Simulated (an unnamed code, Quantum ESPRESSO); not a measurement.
## Quantum ESPRESSO and the unnamed code on the carriers of GeF2 (invented, CdI2 type)

Aim: do two plane-wave programs agree on the gap, masses and deformation potentials of GeF2 (invented, CdI2 type)?

Main program and level: Quantum ESPRESSO 7.5 and the unnamed code; DFT LDA, scalar-relativistic, plane waves, PseudoDojo norm-conserving pseudopotentials.

## 1. Set-up

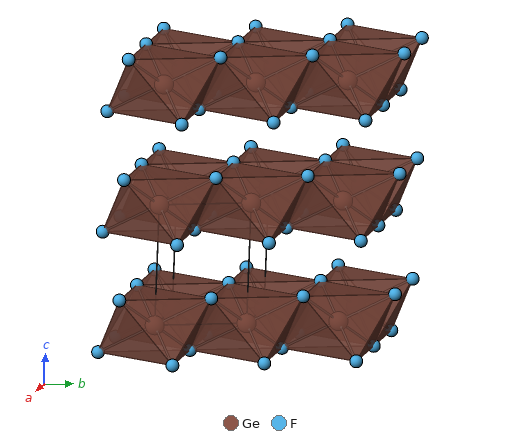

Start, viewed slightly off an axis; germanium brown, fluorine blue. 1×2×2 cells are drawn. Some periodic images of atoms are drawn too.

## 2. Ground state, Quantum ESPRESSO

The self-consistent density of the unstrained cell, on which its band runs build.

scf.in reads:

```
 &control
    calculation='scf',
    prefix='x',
    outdir='./tmp',
    pseudo_dir='./pseudo',
    tprnfor=.true.,
    tstress=.true.,
 /
 &system
    ibrav=0,
    nat=3,
    ntyp=2,
    ecutwfc=84.0,
    occupations='fixed',
    nbnd=16,
 /
 &electrons
    conv_thr=1.0d-12,
    mixing_beta=0.7,
    electron_maxstep=100,
 /
ATOMIC_SPECIES
 Ge     72.6300  Ge.upf
 F      18.9984  F.upf
CELL_PARAMETERS angstrom
     3.348002413    0.000000000    0.000000000
    -1.674001206    2.899455141    0.000000000
     0.000000000    0.000000000    4.191786983
ATOMIC_POSITIONS crystal
 Ge     0.000000000   0.000000000   0.000000000
 F      0.333333333   0.666666667   0.254123995
 F      0.666666667   0.333333333   0.745876005
K_POINTS automatic
 9 9 6 0 0 0
```

Command:

```
> OMP_NUM_THREADS=1 mpirun -n 4 pw.x -nk 4 -in scf.in > scf.out
```

What it wrote:

```text
Program PWSCF v.7.5

     This program is part of the open-source Quantum ESPRESSO suite
     for quantum simulation of materials; please cite
         "P. Giannozzi et al., J. Phys.:Condens. Matter 21 395502 (2009);
         "P. Giannozzi et al., J. Phys.:Condens. Matter 29 465901 (2017);
         "P. Giannozzi et al., J. Chem. Phys. 152 154105 (2020);
     in publications or presentations arising from this work. More details at

     Message from routine setup:
     using ibrav=0 with symmetry is DISCOURAGED, use correct ibrav instead

     G-vector sticks info
     --------------------
     sticks:   dense  smooth     PW     G-vecs:    dense   smooth      PW
     Sum         925     925    271                28595    28595    4543

     Using Slab Decomposition

     bravais-lattice index     =            0
     lattice parameter (alat)  =       6.3268  a.u.
     unit-cell volume          =     274.5984 (a.u.)^3
     number of atoms/cell      =            3
     number of atomic types    =            2
     number of electrons       =        28.00
     number of Kohn-Sham states=           16
     kinetic-energy cutoff     =      84.0000  Ry
     charge density cutoff     =     336.0000  Ry
     scf convergence threshold =      1.0E-12
     mixing beta               =       0.7000
     number of iterations used =            8  plain     mixing
     Exchange-correlation= SLA  PW   NOGX NOGC
                           (   1   4   0   0   0   0   0)

     celldm(1)=   6.326808  celldm(2)=   0.000000  celldm(3)=   0.000000
     celldm(4)=   0.000000  celldm(5)=   0.000000  celldm(6)=   0.000000

     crystal axes: (cart. coord. in units of alat)
               a(1) = (   1.000000   0.000000   0.000000 )
               a(2) = (  -0.500000   0.866025   0.000000 )
               a(3) = (   0.000000   0.000000   1.252026 )

     reciprocal axes: (cart. coord. in units 2 pi/alat)
               b(1) = (  1.000000  0.577350 -0.000000 )
               b(2) = (  0.000000  1.154701  0.000000 )
               b(3) = (  0.000000 -0.000000  0.798705 )

     PseudoPot. # 1 for Ge read from file:
     ./pseudo/Ge.upf
     Pseudo is Norm-conserving + core correction, Zval = 14.0
     Using radial grid of 1524 points,  6 beta functions with:
                l(1) =   0
                l(2) =   0
                l(3) =   1
                l(4) =   1
                l(5) =   2
                l(6) =   2

     PseudoPot. # 2 for F  read from file:
     ./pseudo/F.upf
     Pseudo is Norm-conserving + core correction, Zval =  7.0
     Using radial grid of  824 points,  5 beta functions with:
                l(1) =   0
                l(2) =   0
                l(3) =   1
                l(4) =   1
                l(5) =   2

     atomic species   valence    mass     pseudopotential
     Ge               14.00    72.63000     Ge( 1.00)
     F                 7.00    18.99840     F ( 1.00)

     12 Sym. Ops., with inversion, found

   Cartesian axes

     site n.     atom                  positions (alat units)
         1        Ge     tau(   1) = (   0.0000000   0.0000000   0.0000000  )
         2        F      tau(   2) = (  -0.0000000   0.5773503   0.3181699  )
         3        F      tau(   3) = (   0.5000000   0.2886751   0.9338564  )

     number of k points=    62
                       cart. coord. in units 2pi/alat
        k(    1) = (   0.0000000   0.0000000   0.0000000), wk =   0.0041152
        k(    2) = (   0.0000000   0.0000000   0.1331175), wk =   0.0082305
        k(    3) = (   0.0000000   0.0000000   0.2662351), wk =   0.0082305
        k(    4) = (   0.0000000   0.0000000  -0.3993526), wk =   0.0041152
        k(    5) = (   0.0000000   0.1283001   0.0000000), wk =   0.0246914
        k(    6) = (   0.0000000   0.1283001   0.1331175), wk =   0.0246914
        k(    7) = (   0.0000000   0.1283001   0.2662351), wk =   0.0246914
        k(    8) = (   0.0000000   0.1283001  -0.3993526), wk =   0.0246914
        k(    9) = (   0.0000000   0.2566001   0.0000000), wk =   0.0246914
        k(   10) = (   0.0000000   0.2566001   0.1331175), wk =   0.0246914
        k(   11) = (   0.0000000   0.2566001   0.2662351), wk =   0.0246914
        k(   12) = (   0.0000000   0.2566001  -0.3993526), wk =   0.0246914
        k(   13) = (   0.0000000   0.3849002   0.0000000), wk =   0.0246914
        k(   14) = (   0.0000000   0.3849002   0.1331175), wk =   0.0246914
        k(   15) = (   0.0000000   0.3849002   0.2662351), wk =   0.0246914
        k(   16) = (   0.0000000   0.3849002  -0.3993526), wk =   0.0246914
[...]
k(   55) = (   0.0000000   0.5132002  -0.1331175), wk =   0.0246914
        k(   56) = (   0.0000000   0.5132002  -0.2662351), wk =   0.0246914
        k(   57) = (  -0.1111111   0.3207501  -0.1331175), wk =   0.0493827
        k(   58) = (  -0.1111111   0.3207501  -0.2662351), wk =   0.0493827
        k(   59) = (  -0.1111111   0.4490502  -0.1331175), wk =   0.0493827
        k(   60) = (  -0.1111111   0.4490502  -0.2662351), wk =   0.0493827
        k(   61) = (  -0.2222222   0.5132002  -0.1331175), wk =   0.0493827
        k(   62) = (  -0.2222222   0.5132002  -0.2662351), wk =   0.0493827

     Dense  grid:    28595 G-vectors     FFT dimensions: (  40,  40,  48)

     Initial potential from superposition of free atoms

     starting charge      27.9993, renormalised to      28.0000
     Starting wfcs are   17 randomized atomic wfcs

     per-process dynamical memory:    35.1 Mb

     Self-consistent Calculation

     iteration #  1     ecut=    84.00 Ry     beta= 0.70
     Davidson diagonalization with overlap
     ethr =  1.00E-02,  avg # of iterations =  2.0

     total energy              =    -276.63943001 Ry
     estimated scf accuracy    <       0.36050179 Ry

     iteration #  2     ecut=    84.00 Ry     beta= 0.70
     Davidson diagonalization with overlap
     ethr =  1.29E-03,  avg # of iterations =  3.0

     total energy              =    -276.72466185 Ry
     estimated scf accuracy    <       0.52000848 Ry

     iteration #  3     ecut=    84.00 Ry     beta= 0.70
     Davidson diagonalization with overlap
     ethr =  1.29E-03,  avg # of iterations =  2.0

     total energy              =    -276.82630058 Ry
     estimated scf accuracy    <       0.00141738 Ry

     iteration #  4     ecut=    84.00 Ry     beta= 0.70
     Davidson diagonalization with overlap
     ethr =  5.06E-06,  avg # of iterations =  4.3

     total energy              =    -276.82692960 Ry
     estimated scf accuracy    <       0.00080885 Ry

     iteration #  5     ecut=    84.00 Ry     beta= 0.70
[...]
estimated scf accuracy    <          1.7E-09 Ry

     iteration # 11     ecut=    84.00 Ry     beta= 0.70
     Davidson diagonalization with overlap
     ethr =  5.99E-12,  avg # of iterations =  2.1

     total energy              =    -276.82694285 Ry
     estimated scf accuracy    <          1.1E-10 Ry

     iteration # 12     ecut=    84.00 Ry     beta= 0.70
     Davidson diagonalization with overlap
     ethr =  3.89E-13,  avg # of iterations =  2.0

     total energy              =    -276.82694285 Ry
     estimated scf accuracy    <          7.6E-12 Ry

     iteration # 13     ecut=    84.00 Ry     beta= 0.70
     Davidson diagonalization with overlap
     ethr =  1.00E-13,  avg # of iterations =  1.6

     End of self-consistent calculation

          k = 0.0000 0.0000 0.0000 (  3557 PWs)   bands (ev):

   -18.1997 -18.1442 -18.1442 -18.1356 -18.1356 -17.1263 -16.2568  -1.6839
     1.5141   1.5141   1.7345   1.7345   2.7324   2.9236   9.0269  12.6406

          k = 0.0000 0.0000 0.1331 (  3569 PWs)   bands (ev):

   -18.1989 -18.1442 -18.1442 -18.1357 -18.1357 -17.0781 -16.3102  -1.6708
     1.5263   1.5263   1.7322   1.7322   2.1659   3.5802   8.7128  12.6173

          k = 0.0000 0.0000 0.2662 (  3563 PWs)   bands (ev):

   -18.1974 -18.1442 -18.1442 -18.1359 -18.1359 -16.9528 -16.4458  -1.6417
     1.5529   1.5529   1.7073   1.7255   1.7255   4.2698   8.0852  12.5718

          k = 0.0000 0.0000-0.3994 (  3552 PWs)   bands (ev):

   -18.1966 -18.1442 -18.1442 -18.1359 -18.1359 -16.8525 -16.5513  -1.6256
     1.5385   1.5678   1.5678   1.7205   1.7205   4.5958   7.7478  12.5496

          k = 0.0000 0.1283 0.0000 (  3570 PWs)   bands (ev):

   -18.1942 -18.1702 -18.1415 -18.1374 -18.1347 -17.0828 -16.2254  -1.7305
     1.0543   1.2857   1.5362   1.8766   2.6845   3.5800   9.3453  11.9674

          k = 0.0000 0.1283 0.1331 (  3571 PWs)   bands (ev):

   -18.1941 -18.1711 -18.1416 -18.1375 -18.1347 -17.0338 -16.2770  -1.7476
     1.1722   1.3734   1.4563   1.7879   2.4317   3.8955   9.0238  12.0033

          k = 0.0000 0.1283 0.2662 (  3573 PWs)   bands (ev):

   -18.1930 -18.1729 -18.1417 -18.1376 -18.1348 -16.9120 -16.4050  -1.7589
     1.2660   1.3836   1.4858   1.6888   2.1279   4.4004   8.3978  12.0889

          k = 0.0000 0.1283-0.3994 (  3568 PWs)   bands (ev):

   -18.1919 -18.1739 -18.1418 -18.1377 -18.1349 -16.8212 -16.4994  -1.7530
     1.0879   1.4454   1.6426   1.7435   1.9175   4.6668   8.0656  12.1510

          k = 0.0000 0.2566 0.0000 (  3566 PWs)   bands (ev):

[...]
k = 0.0000 0.2566 0.1331 (  3567 PWs)   bands (ev):

[...]
k = 0.0000 0.2566 0.2662 (  3565 PWs)   bands (ev):

[...]
k = 0.0000 0.2566-0.3994 (  3554 PWs)   bands (ev):

[...]
k = 0.0000 0.3849 0.0000 (  3562 PWs)   bands (ev):

[...]
k = 0.0000 0.3849 0.1331 (  3578 PWs)   bands (ev):

[...]
k = 0.0000 0.3849 0.2662 (  3578 PWs)   bands (ev):

[...]
k = 0.0000 0.3849-0.3994 (  3572 PWs)   bands (ev):

[...]
k = 0.0000 0.5132 0.0000 (  3576 PWs)   bands (ev):

[...]
k = 0.0000 0.5132 0.1331 (  3573 PWs)   bands (ev):

[...]
k = 0.0000 0.5132 0.2662 (  3570 PWs)   bands (ev):

[...]
k = 0.0000 0.5132-0.3994 (  3578 PWs)   bands (ev):

[...]
k = 0.1111 0.1925 0.0000 (  3551 PWs)   bands (ev):

[...]
k = 0.1111 0.1925-0.3994 (  3548 PWs)   bands (ev):

[...]
k = 0.1111 0.3208-0.3994 (  3566 PWs)   bands (ev):

[...]
k = 0.1111 0.4491-0.3994 (  3574 PWs)   bands (ev):

[...]
k = 0.1111 0.5774-0.3994 (  3574 PWs)   bands (ev):

[...]
k = 0.2222 0.3849 0.1331 (  3567 PWs)   bands (ev):

[...]
k = 0.2222 0.3849 0.2662 (  3571 PWs)   bands (ev):

[...]
k = 0.2222 0.3849-0.3994 (  3564 PWs)   bands (ev):

[...]
k = 0.2222 0.5132 0.0000 (  3572 PWs)   bands (ev):

[...]
k = 0.2222 0.5132 0.1331 (  3572 PWs)   bands (ev):

[...]
k = 0.2222 0.5132 0.2662 (  3560 PWs)   bands (ev):

[...]
k = 0.2222 0.5132-0.3994 (  3566 PWs)   bands (ev):

[...]
k = 0.3333 0.5774 0.0000 (  3537 PWs)   bands (ev):

[...]
k = 0.3333 0.5774 0.1331 (  3570 PWs)   bands (ev):

[...]
k = 0.3333 0.5774 0.2662 (  3579 PWs)   bands (ev):

[...]
k = 0.3333 0.5774-0.3994 (  3546 PWs)   bands (ev):

[...]
k = 0.0000 0.1283-0.1331 (  3571 PWs)   bands (ev):

[...]
k = 0.0000 0.1283-0.2662 (  3573 PWs)   bands (ev):

[...]
k = 0.0000 0.2566-0.1331 (  3567 PWs)   bands (ev):

[...]
k = 0.0000 0.2566-0.2662 (  3565 PWs)   bands (ev):

[...]
k = 0.0000 0.3849-0.1331 (  3578 PWs)   bands (ev):

[...]
k = 0.0000 0.3849-0.2662 (  3578 PWs)   bands (ev):

[...]
k = 0.0000 0.5132-0.1331 (  3573 PWs)   bands (ev):

[...]
k = 0.0000 0.5132-0.2662 (  3570 PWs)   bands (ev):

[...]
k =-0.1111 0.3208-0.1331 (  3570 PWs)   bands (ev):

[...]
k =-0.1111 0.3208-0.2662 (  3574 PWs)   bands (ev):

[...]
k =-0.1111 0.4491-0.1331 (  3573 PWs)   bands (ev):

   -18.3357 -18.1659 -18.1515 -18.1379 -18.1161 -16.6527 -16.1269  -2.3794
    -0.1652   0.5669   1.3230   1.8338   2.2995   5.5608   9.6138  11.4260

          k =-0.1111 0.4491-0.2662 (  3574 PWs)   bands (ev):

   -18.3411 -18.1658 -18.1514 -18.1376 -18.1158 -16.5946 -16.1731  -2.3364
    -0.4433   0.5945   1.4018   1.8469   2.3756   5.5105   9.5196  11.1763

          k =-0.2222 0.5132-0.1331 (  3572 PWs)   bands (ev):

   -18.3207 -18.2133 -18.1493 -18.1369 -18.1241 -16.4801 -16.1861  -2.5020
    -0.0471   0.3278   1.2155   1.7331   2.1530   5.7085  10.2832  11.5186

          k =-0.2222 0.5132-0.2662 (  3560 PWs)   bands (ev):

   -18.3246 -18.2136 -18.1485 -18.1367 -18.1238 -16.4454 -16.2078  -2.3628
    -0.3452   0.1240   0.9263   2.0922   2.3990   5.7405  10.2428  11.1367

     highest occupied, lowest unoccupied level (ev):     5.9111    7.7478

!    total energy              =    -276.82694285 Ry
     estimated scf accuracy    <          7.5E-13 Ry

     The total energy is the sum of the following terms:
     one-electron contribution =    -127.75906698 Ry
     hartree contribution      =      82.13858079 Ry
     xc contribution           =     -64.42121751 Ry
     ewald contribution        =    -166.78523914 Ry

     convergence has been achieved in  13 iterations

     Forces acting on atoms (cartesian axes, Ry/au):

     atom    1 type  1   force =     0.00000000    0.00000000    0.00000000
     atom    2 type  2   force =     0.00000000    0.00000000    0.00001515
     atom    3 type  2   force =    -0.00000000   -0.00000000   -0.00001515

     Total force =     0.000021     Total SCF correction =     0.000001

     Computing stress (Cartesian axis) and pressure

          total   stress  (Ry/bohr**3)                   (kbar)     P=       44.88
   0.00044638  -0.00000000   0.00000000           65.66       -0.00        0.00
  -0.00000000   0.00044638   0.00000000           -0.00       65.66        0.00
   0.00000000   0.00000000   0.00002261            0.00        0.00        3.33

     Writing all to output data dir ./tmp/x.save/ :
     XML data file, charge density, pseudopotentials, collected wavefunctions

   JOB DONE.
```

The job ended after 18 s (4 MPI ranks of Arm Neoverse V1, shared host; peak memory 0.1 GiB).

Numbers from this step:

| Property | Result |
| --- | --- |
| free energy | -3766.4224 eV |
| energy per atom | -1255.4741 eV |
| volume per atom | 13.56 Å³ |
| pressure | 4.488 GPa |
| gap on the ground-state mesh | 1.837 eV |

At this level the gap is 1.84 eV on the k-mesh of the self-consistent run, which can miss the band edges.

(Continued in part 2 of 4.)

[Launcher and loader lines and one remark on files are left out of these logs.]

[Logs are printed without paths, hosts, clocks, repeated set-up lines and the standing remarks that a program may print on its own settings, such as how far it seeks lower states.]

[Hosts, paths, dates, database ids (printed as entryN), source tags and the programs' standing remarks are cut or masked in the printed files.]
